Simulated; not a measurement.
**From HSE06 to G0W0: As (honeycomb bilayer)**

How far does one-shot GW move the HSE06 gap of As (honeycomb bilayer)?

Main program and level: unnamed code; HSE06, then G0W0 on it, plane waves, PAW.

## (1) Starting point

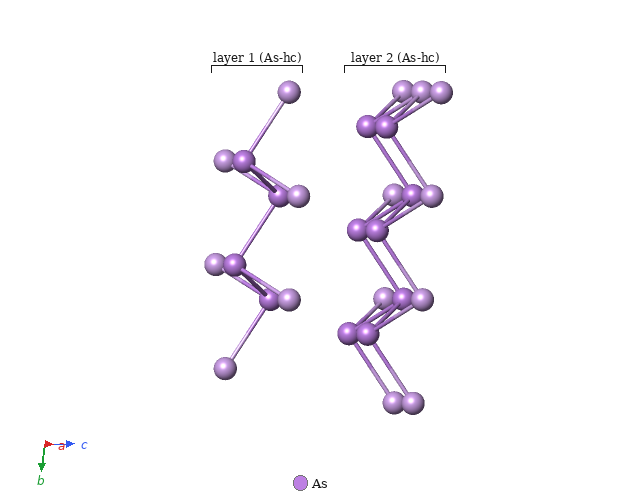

Start, viewed from the side, with the c axis across the page; arsenic purple. 1×2×1 cells are drawn. Some periodic images of atoms are drawn too.

The cell holds 4 atoms: 4 As. Cell: a = 3.614 Å, b = 3.614 Å, c = 34.100 Å, α = 90.0°, β = 90.0°, γ = 120.0°. Regions: layer 1 (As-hc), 2 atoms (2 As); layer 2 (As-hc), 2 atoms (2 As). Vacuum lies along c.

As a file:

```cif
data_structure
_symmetry_space_group_name_H-M 'P 1'
_symmetry_Int_Tables_number 1
_cell_length_a 3.6140
_cell_length_b 3.6140
_cell_length_c 34.1000
_cell_angle_alpha 90.000
_cell_angle_beta 90.000
_cell_angle_gamma 120.000
_cell_volume 385.71
loop_
_atom_site_label
_atom_site_type_symbol
_atom_site_fract_x
_atom_site_fract_y
_atom_site_fract_z
_atom_site_occupancy
As1 As 0.33333 0.66667 0.46054 1
As2 As 0.66667 0.33333 0.42017 1
As3 As 0.33333 0.66667 0.57983 1
As4 As 0.00000 0.00000 0.53931 1
```

The structure was relaxed with PBE-D3(BJ). The runs that relaxed it are not among those shown. The Coulomb interaction is cut off across the vacuum.

The logs state that the PAW files were generated under PBE.

## (2) The starting point: HSE06

HSE06 mixes in a quarter of exact exchange at short range.

This step: DFT, HSE06, plane waves, PAW; PAW set soft_1.

The input, input.yaml:

```yaml
crystal:
  lattice:
    - [3.6140216397, 0.0, 0.0]
    - [-1.8070108198, 3.1298345498, 0.0]
    - [0.0, 0.0, 34.1]
  atoms:
    - { symbol: As, position: [0.3333333333, 0.6666666667, 0.4605382357] }
    - { symbol: As, position: [0.6666666667, 0.3333333333, 0.4201710898] }
    - { symbol: As, position: [0.3333333333, 0.6666666667, 0.5798289102] }
    - { symbol: As, position: [0.0, 0.0, 0.5393127321] }
  periodic: [true, true, false]
kpoints:
  mp_grid: { grid: [6, 6, 1] }
  band_path:
    path:
      - [0.0, 0.0, 0.0]
      - [0.5, 0.0, 0.0]
      - [0.3333333333, 0.3333333333, 0.0]
      - [0.0666666667, 0.0666666667, 0.0]
      - [0.35, 0.0, 0.0]
    npoints: 1
hamiltonian:
  xc: hse06
  pseudopotentials: { kind: paw, paw: { folder: soft_1 } }
scf:
  occupations: { method: fixed }
  n_extra_bands: 5
output:
  eigenvalues: true
```

Started as:

```bash
$ dft run input.yaml --threads 4 --pin off --max-ram 17510MiB --backend cpu --events-out ev --progress --plain --runs-dir out
```

Numbers of over 12 decimals in the logs are rounded to 6 here.

Output:

```text
scf.n_extra_bands = 5 over 30 filled bands (N_el = 60.0): the run solves 35 bands
Engine: dft, aarch64-unknown-linux-gnu
Pseudopotentials: kind: paw
Pseudopotential: As, paw, valence charge 15, recommended cutoff 420 eV (normal), soft_1/As.paw
Functional definition: HSE06
  parameter a = 0.25
  parameter omega = 0.11/bohr
  exchange = pbe_x - a*pbe_x_sr(omega) + a*exact_x_sr(omega)
  correlation = pbe_c
davidson cushion auto → on  (no smearing: the cushion is to keep the highest requested band from converging to the state above it; pin scf.eigensolver.cushion to override)
Crystal: 4 atoms, lattice volume = 385.715 Å³
Basis set: ecut = 420 eV, 7433 PW (Γ)
Bands: 35, of which v1, the nominal top of the filled ones, is band 30 counted from 1 (29 counted from 0)
Symmetry: 6 space group operations
Space group: P3m1 (ITA 156), of the structure as read, at distance tolerance 7.3e-5 Å
k-points: 7 of 36 (time reversal used)
Non-local potential: As, projectors of the file, l = 0: 2, l = 1: 2, l = 2: 3, l = 3: 1
PAW form: soft (Blöchl's): semilocal exchange-correlation on the pseudo side does not see the compensation charge
PAW frozen core: As, regenerated for the run's functional, and the local potential with it (the file was generated under x = pbe(κ = 0.804, μ = 0.219515), c = pbe(β = 0.066725))
PAW one-centre angular grid: As, 590 points (default); XC on 64 Gauss nodes
Initial density: superposition of atomic densities (neutral atoms: chi_scale 0, normalization atom)
Initial wavefunctions: pseudopotential atomic-orbital guess
Functional: x = pbe(κ = 0.804, μ = 0.219515), c = pbe(β = 0.066725), warm-up for x = pbe(κ = 0.804, μ = 0.219515) + 0.25 (exact − pbe) at short range (hse, ω = 0.207870 Å⁻¹), c = pbe(β = 0.066725); HSE06 as pw.x's `hse` composes it (authors' and Libxc's form: `xc: wpbeh`)
iter 1 solved again at ethr=7.09e-4 eV; its pass at ethr=1.00e-1 eV (dr2=4.26e-1 eV) is discarded
SCF iter   1: F=—  HF=-19424.535035 eV  |F-HF|=—  |Δ(HF+E_count)|=         —  Δρ=1.32e-2  dr2=5.40e-1  ethr=7.09e-4  ⟨swp⟩=6.4  Hψ=1502  notcnv=0
preconditioner: auto → none  [insulator: Δε(μ)=0.676 eV  Ē_g=8.659 eV  n_scr=20 (ndim 8)  ℏωp=8.5 eV  f_vac=0.726]
SCF iter   2: F=—  HF=-19424.510149 eV  |F-HF|=—  |Δ(HF+E_count)|=   2.49e-2  Δρ=6.71e-3  dr2=5.24e-1  ethr=7.09e-4  ⟨swp⟩=4.7  Hψ=596  notcnv=0
SCF iter   3: F=—  HF=-19425.488994 eV  |F-HF|=—  |Δ(HF+E_count)|=   9.79e-1  Δρ=1.24e-2  dr2=1.66e1  ethr=7.09e-4  ⟨swp⟩=5.4  Hψ=657  notcnv=0  defer=4  recentre
SCF iter   4: F=—  HF=-19424.508748 eV  |F-HF|=—  |Δ(HF+E_count)|=   9.80e-1  Δρ=3.03e-3  dr2=4.28e-1  ethr=7.09e-4  ⟨swp⟩=4.6  Hψ=652  notcnv=0
iter 5 solved again at ethr=3.19e-5 eV; its pass at ethr=7.09e-4 eV (dr2=1.91e-2 eV) is discarded
SCF iter   5: F=—  HF=-19424.471696 eV  |F-HF|=—  |Δ(HF+E_count)|=   3.71e-2  Δρ=1.42e-3  dr2=1.89e-2  ethr=3.19e-5  ⟨swp⟩=4.0  Hψ=1156  notcnv=0
SCF iter   6: F=—  HF=-19424.471485 eV  |F-HF|=—  |Δ(HF+E_count)|=   2.11e-4  Δρ=5.99e-4  dr2=7.73e-3  ethr=3.14e-5  ⟨swp⟩=3.6  Hψ=606  notcnv=0
SCF iter   7: F=—  HF=-19424.470466 eV  |F-HF|=—  |Δ(HF+E_count)|=   1.02e-3  Δρ=3.24e-4  dr2=4.59e-3  ethr=1.29e-5  ⟨swp⟩=3.0  Hψ=550  notcnv=0
SCF iter   8: F=—  HF=-19424.469992 eV  |F-HF|=—  |Δ(HF+E_count)|=   4.74e-4  Δρ=1.29e-4  dr2=4.99e-4  ethr=7.66e-6  ⟨swp⟩=2.7  Hψ=546  notcnv=0
[...]
SCF 1 stopped early in 9 iterations: F = -19424.469943 eV  dr2 = 5.06e-6
  greatest PAW one-centre occupation: 0.999 electrons in one spin orbital (limit 2), on the As atom at site 0 (counted from 0), in its partial waves of l = 2
Initial density: handed on by an earlier stage of this run
Initial wavefunctions: those handed on with the density
Functional: x = pbe(κ = 0.804, μ = 0.219515) + 0.25 (exact − pbe) at short range (hse, ω = 0.207870 Å⁻¹), c = pbe(β = 0.066725); HSE06 as pw.x's `hse` composes it (authors' and Libxc's form: `xc: wpbeh`)
Exchange kernel: α = 0.2500, screened, ω = 0.2079 Å⁻¹, Wigner–Seitz truncation, v(0) = 1046.3325 eV·Å³, q-mesh 6×6×1, nearest image of the exchange supercell L = 21.68 Å, pair-density grid 15×15×135, without the augmentation charges, whose exchange is taken in its separable form by FFT convolution over the k-point mesh (sized by the pseudopotential files, 24×24×240 at the most), smooth part of the exact exchange by density-matrix convolution
Frozen-core exchange: fock
[...]
preconditioner: auto → none  [insulator: Δε(μ)=1.053 eV  Ē_g=9.833 eV  n_scr=20 (ndim 8)  ℏωp=8.5 eV  f_vac=0.731]
[...]
SCF iter   5: F=—  HF=-19428.917545 eV  |F-HF|=—  |Δ(HF+E_count)|=   2.38e-4  Δρ=8.12e-5  dr2=1.21e-4  ethr=8.44e-8  ⟨swp⟩=4.4  Hψ=988  notcnv=0
SCF iter   6: F=—  HF=-19428.917514 eV  |F-HF|=—  |Δ(HF+E_count)|=   3.04e-5  Δρ=2.29e-5  dr2=5.46e-5  ethr=8.44e-8  ⟨swp⟩=3.9  Hψ=645  notcnv=0
SCF iter   7: F=—  HF=-19428.917842 eV  |F-HF|=—  |Δ(HF+E_count)|=   3.28e-4  Δρ=6.04e-5  dr2=2.42e-5  ethr=1.13e-8  ⟨swp⟩=5.3  Hψ=1035  notcnv=0
SCF iter   8: F=-19428.917831 eV  HF=-19428.917837 eV  |F-HF|=5.49e-6  |Δ(HF+E_count)|=   5.13e-6  Δρ=9.77e-6  dr2=7.30e-6  ethr=1.13e-8  ⟨swp⟩=3.3  Hψ=632  notcnv=0
SCF 2 stopped early in 8 iterations: F = -19428.917831 eV  dr2 = 7.30e-6
hybrid outer 1: dexx = +1.914e-2 eV, tail = 1.95e-4 eV
Exchange kernel: α = 0.2500, screened, ω = 0.2079 Å⁻¹, Wigner–Seitz truncation, v(0) = 1046.3325 eV·Å³, q-mesh 6×6×1, nearest image of the exchange supercell L = 21.68 Å, pair-density grid 15×15×135, without the augmentation charges, whose exchange is taken in its separable form by FFT convolution over the k-point mesh (sized by the pseudopotential files, 24×24×240 at the most), smooth part of the exact exchange by density-matrix convolution
Frozen-core exchange: fock
SCF iter   1: F=—  HF=-19428.918857 eV  |F-HF|=—  |Δ(HF+E_count)|=         —  Δρ=3.47e-5  dr2=3.26e-6  ethr=1.62e-6  ⟨swp⟩=2.6  Hψ=545  notcnv=0
preconditioner: auto → none  [insulator: Δε(μ)=1.063 eV  Ē_g=9.853 eV  n_scr=20 (ndim 8)  ℏωp=8.5 eV  f_vac=0.731]
SCF iter   2: F=—  HF=-19428.918864 eV  |F-HF|=—  |Δ(HF+E_count)|=   6.92e-6  Δρ=1.44e-5  dr2=7.82e-7  ethr=4.85e-9  ⟨swp⟩=4.3  Hψ=1030  notcnv=0
SCF iter   3: F=—  HF=-19428.918864 eV  |F-HF|=—  |Δ(HF+E_count)|=   2.76e-7  Δρ=4.22e-6  dr2=1.17e-6  ethr=7.12e-10  ⟨swp⟩=4.0  Hψ=791  notcnv=0
SCF iter   4: F=—  HF=-19428.918864 eV  |F-HF|=—  |Δ(HF+E_count)|=   3.03e-8  Δρ=3.65e-6  dr2=8.33e-7  ethr=7.12e-10  ⟨swp⟩=3.9  Hψ=610  notcnv=0
SCF iter   5: F=—  HF=-19428.918866 eV  |F-HF|=—  |Δ(HF+E_count)|=   1.90e-6  Δρ=4.15e-6  dr2=1.97e-7  ethr=7.12e-10  ⟨swp⟩=4.9  Hψ=736  notcnv=0
SCF iter   6: F=-19428.918866 eV  HF=-19428.918866 eV  |F-HF|=2.65e-8  |Δ(HF+E_count)|=   3.12e-8  Δρ=1.96e-6  dr2=4.19e-8  ethr=2.62e-10  ⟨swp⟩=3.0  Hψ=568  notcnv=0
SCF 3 converged in 6 iterations: F = -19428.918866 eV  dr2 = 4.19e-8
hybrid outer 2: dexx = +2.705e-6 eV, tail = 1.74e-7 eV, Δε = 4.56e-3 eV (about 2.31e-4 eV left of the loop's levels)
NSCF: frozen V_eff on 5 k-points
hybrid SCF converged: 2 outer / 14 inner (+9 warm-up), last move |dexx| = 2.70e-6 eV, tail = 1.74e-7 eV
Stability not checked: this state was not tested for a lower state beside it, because the functional holds exact exchange (a hybrid, or Hartree-Fock), whose exchange loop this test does not read (fock_operator; see scf.lower_state_search)
Free energy (F): -19428.918866 eV
Frozen-core exchange: fock
Harris-Foulkes:  -19428.918866 eV  (|F-HF|=2.65e-8)
Internal energy: -19428.918866 eV  (E = F + TS)
E sigma→0 (E₀):  -19428.918866 eV
Fermi energy:    -5.040715 eV
--- Per-component energies (eV) ---
  E_band       = -2010.103182
  E_kinetic    = 382.387848
  E_local      = -181189.506244  (includes V_loc(G=0)·N_el)
  E_nonlocal   = -1578.401383
  E_hartree    = 90643.480877
  E_xc         = -226.944012
  E_vxc        = -235.383373  (∫ρ·V_xc dr)
  E_exx        = -243.991181  (= α·E_x^exact, valence–valence)
  E_paw        = -7859.607024  (= ΣΔE_a)
  E_vpaw       = -188.207880  (= ΣTr[D̂ρ^β])
  E_aug_tail   = -0.000028  (compensation charges beyond the density's cutoff)
  E_ewald      = 80646.703226
  E_core_change = -3.040946  (= ΣΔE_core)
  E_smearing   = -0.000000  (= −TS)
  E_closure    = 0.000000  (closes the sum)
  Σ components = -19428.918866   (vs F -19428.918866, Δ=7.28e-12)
--- Band table (eV; the first three rows and the last of 7) ---
  k-point 0: bands = [... 26 lower, -6.0412, -5.8116, -5.8116, -5.0407, -3.2924, -2.2145, -1.8239, -1.8239, ... 1 higher]
  k-point 1: bands = [... 26 lower, -6.8501, -6.7920, -6.4875, -5.0678, -2.9580, -2.6186, -1.2394, -0.8526, ... 1 higher]
  k-point 2: bands = [... 26 lower, -7.7780, -7.4324, -7.0072, -6.4210, -3.9780, -2.8284, -1.3418, -1.0452, ... 1 higher]
  k-point 6: bands = [... 26 lower, -8.8706, -8.2373, -8.0029, -7.3563, -3.4698, -3.0351, -1.0677, -0.1026, ... 1 higher]
  the weakly bound empty levels are not read free of the cell's end (exact_exchange)
```

Wall time 2.2 min (4 threads of Arm Neoverse V1, shared host); peak memory 5 GiB.

The column dr2 measures how far the density is from self-consistency, as an energy; F and HF (Harris–Foulkes) agree once it is small.

This step gave:

| Item | Value |
| --- | --- |
| gap | 0.8375 eV |
| valence top at | k = (0.067, 0.067, 0.000) |
| conduction bottom at | k = (0.350, 0.000, 0.000) |
| least direct gap | 1.748 eV |
| cell height | 34.10 Å |
| thickness between outer atoms | 5.444 Å |
| ionisation potential (top face) | 4.740 eV |
| electron affinity (top face) | 3.902 eV |
| exact-exchange fraction | 0.25 |

Over mesh and listed points the gap is 0.838 eV, from k = (0.067, 0.067, 0.000) to k = (0.350, 0.000, 0.000). The least direct gap found is 1.748 eV, at k = Γ. On the 6×6×1 mesh alone the same run gives 1.063 eV, so that mesh misses an edge of HSE06: 1.063 − 0.838 = +0.225 eV.

(Part 1 of 2 ends here.)

[Paths, hosts, dates, memory and timing lines, banners, echoed tables and standing remarks are left out of the program output.]

[Logs are printed without paths, hosts, clocks, repeated set-up lines and the standing remarks that a program may print on its own settings, such as how far it seeks lower states.]

[Runs of the session that timed out or met a known fault of the program may be left out.]

[Cells called generated may have been cut or substituted from an entry of the Crystallography Open Database or the Materials Project.]

[Hosts, paths, dates, database ids (printed as entryN), source tags and the programs' standing remarks are cut or masked in the printed files.]
